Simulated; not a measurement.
# Stack of Sc2CF2 MXene under Ta2CO2 MXene, upper layer turned by 180° in a perpendicular field, part 3 of 4

Wanted: the out-of-plane response of the stack of Sc2CF2 MXene under Ta2CO2 MXene, upper layer turned by 180°. A positive field points along +c.

Plane-wave DFT, PBE-D3(BJ), built-in PAW.

So far. Step 8 (Atoms held, field 0.3 V/Å): The dipole is 0.152 e·Å, 0.171 e·Å from its value without field. Step 9 (Response, atoms held): The induced dipole is that of a conductor 12.13 Å thick.

### Step 10. Field on, atoms free, field 0.1 V/Å

This step: plane-wave DFT, PBE-D3(BJ), built-in PAW.

Now the atoms may follow the field. A weak field makes forces of meV/Å to tens of meV/Å, so the force tolerance is set well below the usual one.

input.yaml

```yaml
crystal:
  lattice:
    - [3.1693932652, 0.0, 0.0]
    - [-1.5846966326, 2.7447750822, 0.0]
    - [0.0, 0.0, 29.8463631427]
  atoms:
    - { symbol: F, position: [0.3333333333, 0.6666666667, 0.3015442772] }
    - { symbol: Sc, position: [0.6666666667, 0.3333333333, 0.3410305584] }
    - { symbol: C, position: [0.0, 0.0, 0.3838562839] }
    - { symbol: Sc, position: [0.3333333333, 0.6666666667, 0.4268212353] }
    - { symbol: F, position: [0.6666666667, 0.3333333333, 0.4655632085] }
    - { symbol: O, position: [0.0, 0.0, 0.5450066034] }
    - { symbol: Ta, position: [0.6666666667, 0.3333333333, 0.5804585003] }
    - { symbol: C, position: [0.3333333333, 0.6666666667, 0.6216676802] }
    - { symbol: Ta, position: [0.0, 0.0, 0.6629233834] }
    - { symbol: O, position: [0.6666666667, 0.3333333333, 0.6984557228] }
kpoints:
  mp_grid: { grid: [12, 12, 1] }
hamiltonian:
  xc: pbe
  dispersion: d3bj
scf:
  occupations: { method: fermi_dirac, width: 0.05 }
  convergence: { dr2_threshold: 1.0e-10 }
efield:
  axis: 3
  dipole_correction: true
  ramp_position: 0.97
  ramp_width: 0.06
  amplitude: 0.1
relax:
  f_tol: 0.001
  max_steps: 60
output:
  write_potential: true
  write_density: true
  volumetric_format: npy
```

Launch:

```console
$ dft run input.yaml --threads 4 --pin off --max-ram 6144MiB --backend cpu --events-out ev --progress --plain --runs-dir out
```

Numbers of over 12 decimals in the logs are rounded to 6 here.

What it wrote:

```text
[...]
Crystal: 10 atoms, lattice volume = 259.642 Å³
Basis set: ecut = 420 eV, 5043 PW (Γ), exchange–correlation on 48×48×400 points (8 copies of the dense FFT grid, shifted against one another)
Bands: 51, of which v1, the nominal top of the filled ones, is band 41 counted from 1 (40 counted from 0)
Symmetry: 6 space group operations
[...]
k-points: 19 of 144 (time reversal used)
[...]
SCF iter   1: F=—  HF=-27413.825816 eV  |F-HF|=—  |Δ(HF+E_count)|=         —  Δρ=1.08e-1  dr2=7.27e1  ethr=3.10e-3  p=0.065 e·Å  D=4.55e-2 V/Å  ΔV_dip=-1.36 eV  dr2_dipole=9.96e0  V_vac-E_F(+/−)=8.25/6.91 eV  ⟨swp⟩=8.2  Hψ=4477  notcnv=0  defer=7
[...]
SCF iter  20: F=-27402.045899 eV  HF=-27402.045899 eV  |F-HF|=4.00e-11  |Δ(HF+E_count)|=  6.18e-11  Δρ=7.26e-8  dr2=1.47e-11  ethr=1.00e-12  p=0.041 e·Å  D=2.83e-2 V/Å  ΔV_dip=-0.84 eV  dr2_dipole=1.67e-12  V_vac-E_F(+/−)=6.07/4.22 eV  ⟨swp⟩=7.1  Hψ=5486  notcnv=0
SCF 1 converged in 20 iterations: F = -27402.045899 eV  dr2 = 1.47e-11
[...]
relax step   1: F+E_penalty+E_count = -27402.04589891 eV  Δ(F+E_penalty+E_count) = +0.000e0 eV  max|allowed force component| = 6.684e-2 eV/Å  Δτ_max = 0.0000 Å  (20 SCF iters, accepted)
[...]
SCF iter   9: F=-27402.046035 eV  HF=-27402.046035 eV  |F-HF|=8.37e-11  |Δ(HF+E_count)|=   3.71e-9  Δρ=1.63e-7  dr2=8.26e-11  ethr=1.00e-12  p=0.044 e·Å  D=3.06e-2 V/Å  ΔV_dip=-0.91 eV  dr2_dipole=1.67e-11  V_vac-E_F(+/−)=6.05/4.27 eV  ⟨swp⟩=7.0  Hψ=6094  notcnv=0
SCF 2 converged in 9 iterations: F = -27402.046035 eV  dr2 = 8.26e-11
relax step   2: F+E_penalty+E_count = -27402.04603502 eV  Δ(F+E_penalty+E_count) = -1.361e-4 eV  max|allowed force component| = 1.677e-2 eV/Å  Δτ_max = 0.0021 Å  (9 SCF iters, accepted)
SCF iter   1: F=—  HF=-27402.046348 eV  |F-HF|=—  |Δ(HF+E_count)|=         —  Δρ=1.06e-4  dr2=8.74e-5  ethr=1.93e-6  p=0.044 e·Å  D=3.06e-2 V/Å  ΔV_dip=-0.91 eV  dr2_dipole=1.60e-5  V_vac-E_F(+/−)=6.05/4.27 eV  ⟨swp⟩=2.2  Hψ=1420  notcnv=0  defer=51
[...]
SCF iter   9: F=-27402.046054 eV  HF=-27402.046054 eV  |F-HF|=8.37e-11  |Δ(HF+E_count)|=  6.18e-11  Δρ=1.39e-7  dr2=3.91e-11  ethr=1.00e-12  p=0.044 e·Å  D=3.05e-2 V/Å  ΔV_dip=-0.91 eV  dr2_dipole=5.95e-13  V_vac-E_F(+/−)=6.05/4.27 eV  ⟨swp⟩=6.8  Hψ=5699  notcnv=0
SCF 3 converged in 9 iterations: F = -27402.046054 eV  dr2 = 3.91e-11
relax step   3: F+E_penalty+E_count = -27402.04605402 eV  Δ(F+E_penalty+E_count) = -1.900e-5 eV  max|allowed force component| = 2.839e-3 eV/Å  Δτ_max = 0.0014 Å  (9 SCF iters, accepted)
SCF iter   1: F=—  HF=-27402.046332 eV  |F-HF|=—  |Δ(HF+E_count)|=         —  Δρ=3.74e-5  dr2=7.26e-6  ethr=1.72e-7  p=0.044 e·Å  D=3.05e-2 V/Å  ΔV_dip=-0.91 eV  dr2_dipole=1.51e-7  V_vac-E_F(+/−)=6.05/4.27 eV  ⟨swp⟩=2.1  Hψ=1535  notcnv=0  defer=51
[...]
SCF iter   8: F=-27402.046055 eV  HF=-27402.046055 eV  |F-HF|=1.02e-10  |Δ(HF+E_count)|=  1.64e-10  Δρ=1.29e-7  dr2=3.38e-11  ethr=1.00e-12  p=0.044 e·Å  D=3.05e-2 V/Å  ΔV_dip=-0.91 eV  dr2_dipole=5.51e-13  V_vac-E_F(+/−)=6.05/4.27 eV  ⟨swp⟩=8.2  Hψ=5527  notcnv=0
SCF 4 converged in 8 iterations: F = -27402.046055 eV  dr2 = 3.38e-11
relax step   4: F+E_penalty+E_count = -27402.04605500 eV  Δ(F+E_penalty+E_count) = -9.824e-7 eV  max|allowed force component| = 8.981e-4 eV/Å  Δτ_max = 0.0006 Å  (8 SCF iters, accepted)
[...]
the band table was solved once a step of the walk had ended and its energy, with any forces and stress, was formed, with the checks that follow a solve (5632 applications of the Hamiltonian). They found nothing against the state; the energy, forces and stress were not computed again (output.eigenvalues in the input reference)
[...]
SCF converged after 8 iterations
Free energy (F): -27402.046055 eV
[...]
Internal energy: -27402.037002 eV  (E = F + TS)
E sigma→0 (E₀):  -27402.041529 eV
Entropy (-TS):   -0.009053 eV (-0.905 meV/atom)
Fermi energy:    3.042029 eV
Dipole field:    D = 0.030471 V/Å  (p = 0.043723 e·Å, saw-weighted, corrected)
Work function:   not extracted (applied field tilts the vacuum); planar V_es + V_field profile in the machine report
[...]
--- Forces (eV/Å), atoms counted from 1 ---
  atom   1  F      0.00000000     0.00000000     0.00010573
  atom   2  Sc     0.00000000    -0.00000000     0.00048388
  atom   3  C      0.00000000     0.00000000    -0.00082272
  atom   4  Sc     0.00000000     0.00000000     0.00058006
  atom   5  F      0.00000000    -0.00000000    -0.00030101
  atom   6  O      0.00000000    -0.00000000    -0.00029345
  atom   7  Ta     0.00000000    -0.00000000     0.00089835
  atom   8  C      0.00000000    -0.00000000    -0.00026688
  atom   9  Ta     0.00000000     0.00000000    -0.00014230
  atom  10  O      0.00000000     0.00000000    -0.00023890
  max |Σ_I F_I| component: 2.77e-6 eV/Å
--- Band table (eV; the first three rows and the last of 19) ---
  k-point 0: bands = [... 37 lower, 1.1657, 2.3727, 2.3727, 2.9263, 2.9263, 3.3687, 4.7690, 4.7690, ... 6 higher]
  k-point 1: bands = [... 37 lower, 1.2184, 2.4635, 2.6497, 2.7621, 2.8754, 3.4764, 4.8642, 4.8643, ... 6 higher]
  k-point 2: bands = [... 37 lower, 1.3361, 2.0298, 2.2075, 2.7601, 3.3954, 3.9533, 4.9714, 5.0268, ... 6 higher]
  k-point 18: bands = [... 37 lower, 0.9042, 0.9157, 1.6391, 3.5625, 4.0871, 4.0901, 5.7663, 6.1006, ... 6 higher]
--- Relaxed structure (4 steps of the walk, 4 accepted, 0 SCFs on fresh bases) ---
  F+E_penalty+E_count = -27402.04605500 eV   max|allowed force component| = 8.981e-4 eV/Å
  atoms:
    - { symbol: F, position: [0.333333, 0.666667, 0.301439] }
    - { symbol: Sc, position: [0.666667, 0.333333, 0.341073] }
    - { symbol: C, position: [-1.779307875019462e-17, -2.2212892022582934e-17, 0.383835] }
    - { symbol: Sc, position: [0.333333, 0.666667, 0.426816] }
    - { symbol: F, position: [0.666667, 0.333333, 0.465538] }
    - { symbol: O, position: [-1.7742657502106174e-17, -2.2198485951700523e-17, 0.545021] }
    - { symbol: Ta, position: [0.666667, 0.333333, 0.580488] }
    - { symbol: C, position: [0.333333, 0.666667, 0.621702] }
[...]
- { symbol: O, position: [0.666667, 0.333333, 0.698438] }
```

Run time: 26 s. Hardware: 4 threads of Arm Neoverse V2, shared host; peak memory 0.79 GiB; 1.7 min of CPU time.

Hardly anything moved in the relaxation; the energy changed by under 0.2 meV an atom.

This step gave:

- energy at zero smearing: -27402.0415 eV
- dipole along the normal: 0.04372 e·Å

The relaxation took 4 steps and lowered the energy by 1.6e-4 eV; the largest force on the free atoms ends at 9.0e-4 eV/Å.

The dipole is 0.0437 e·Å, 0.0630 e·Å from its value without field.

### Step 11. Relaxing in the field, field -0.1 V/Å

The opposite sign, again from the field-free geometry; the difference of the two cancels what relaxes without a field.

input.yaml, as its differences from that of step 10:

```diff
@@ -29,3 +29,3 @@
   ramp_width: 0.06
-  amplitude: 0.1
+  amplitude: -0.1
 relax:
```

What it wrote:

```text
[...]
Crystal: 10 atoms, lattice volume = 259.642 Å³
Basis set: ecut = 420 eV, 5043 PW (Γ), exchange–correlation on 48×48×400 points (8 copies of the dense FFT grid, shifted against one another)
Bands: 51, of which v1, the nominal top of the filled ones, is band 41 counted from 1 (40 counted from 0)
Symmetry: 6 space group operations
[...]
- { symbol: Sc, position: [0.333333, 0.666667, 0.426789] }
    - { symbol: F, position: [0.666667, 0.333333, 0.465555] }
[...]
- { symbol: Ta, position: [0.666667, 0.333333, 0.580467] }
    - { symbol: C, position: [0.333333, 0.666667, 0.621676] }
    - { symbol: Ta, position: [-1.777992826158683e-17, -2.220913474012356e-17, 0.662912] }
    - { symbol: O, position: [0.666667, 0.333333, 0.698518] }
[key lines of the parts left out:]
SCF converged after 6 iterations
Free energy (F): -27402.049580 eV
Fermi energy:    3.015760 eV
Dipole field:    D = -0.055205 V/Å  (p = -0.079212 e·Å, saw-weighted, corrected)
```

It took 27 s on 4 threads; peak memory 0.8 GiB; 1.8 min of CPU time.

Hardly anything moved in the relaxation; the energy changed by under 0.2 meV an atom.

Numbers from this step:

```yaml
energy_at_zero_smearing: -27402.0445 eV
dipole_along_the_normal: -0.07921 e·Å
```

The relaxation took 5 steps and lowered the energy by 1.6e-4 eV; the largest force on the free atoms ends at 2.3e-4 eV/Å.

The dipole is -0.0792 e·Å, -0.0600 e·Å from its value without field.

### Step 12. Response, atoms relaxed

This step: plane-wave DFT, PBE-D3(BJ), built-in PAW; response to a field along the normal, atoms relaxed.

The same analysis on the two relaxed runs holds the ionic part too; their mesh is coarser, so small differences from the held value can come from that.

This step gave:

* equivalent conductor thickness p/(ε₀AE): 12.79 Å

Dipole of the cell against applied field:

| applied field (V/Å) | dipole of the cell (e·Å) |
| --- | --- |
| -0.1000 | -0.0792 |
| 0.1000 | 0.0437 |

The local field over applied field oscillates, so the rows of the table below give means over windows of 2 Å about each position, cut where the curve ends. Its maxima inside the range that stand out by 2 % of the span (Å: value): 8.1: 0.841, 9.7: 0.129, 11.8: 0.101, 14.6: 0.114, 18.1: 0.0507. Its minima: 7.5: 0.760, 9.4: 0.0666, 10.7: -0.201, 13.4: -5.2e-4, 16.6: 0.0112, 19.1: -0.121.

Local field over the applied field, running mean. From the potentials at -0.1 and 0.1 V/Å; running mean over 2.5 Å. Table of local field over applied field by z; means over each step:

| z (Å) | local field over applied field |
| --- | --- |
| 6 | 0.984 |
| 8 | 0.718 |
| 10 | 0.0183 |
| 12 | 0.0240 |
| 14 | 0.0563 |
| 16 | 0.0556 |
| 18 | 0.0102 |
| 20 | 0.0462 |
| 22 | 0.708 |
| 24 | 0.987 |

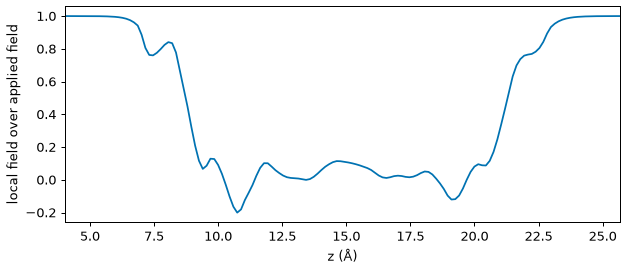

Local field over applied field, plotted against z.

The induced electron density oscillates, so the rows of the table below give means over windows of 2 Å about each position, cut where the curve ends. Its maxima inside the range that stand out by 2 % of the span (Å: e/Å³ per V/Å): 8.7: 0.0486, 10.6: 0.0326, 13.3: 0.00842, 15.8: 6.7e-4, 17.8: 0.00281, 20.4: 0.0276. Its minima: 9.4: -0.0564, 12.4: -0.00640, 14.2: -0.00496, 16.7: -0.00491, 19.3: -0.0131, 21.2: -0.0174.

Electrons, planar mean, per unit field. The induced electron density by z; means over each step:

| z (Å) | induced electron density (e/Å³ per V/Å) |
| --- | --- |
| 6 | 4.7e-5 |
| 8 | 0.0132 |
| 10 | -0.0125 |
| 12 | 1.3e-4 |
| 14 | 0.00152 |
| 16 | -0.00113 |
| 18 | -7.6e-4 |
| 20 | 0.00510 |
| 22 | -0.00562 |
| 24 | -4.8e-5 |

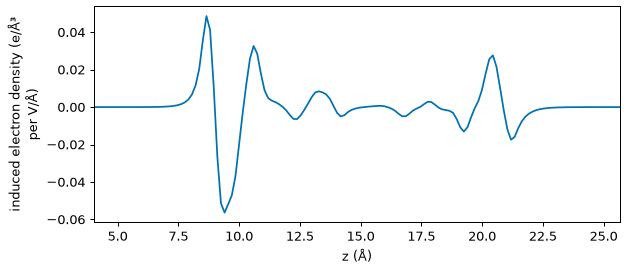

Induced electron density, plotted against z.

The induced dipole is that of a conductor 12.79 Å thick.

(Part 3 of 4 ends here.)

[Logs are printed without paths, hosts, clocks, repeated set-up lines and the standing remarks that a program may print on its own settings, such as how far it seeks lower states.]

[Hosts, paths, dates, database ids (printed as entryN), source tags and the programs' standing remarks are cut or masked in the printed files.]

[Maps of the electrostatic potential energy from the program leave out the sawtooth potential of an applied field or a dipole correction, so their vacuum need not be flat; planar profiles and work functions include it.]
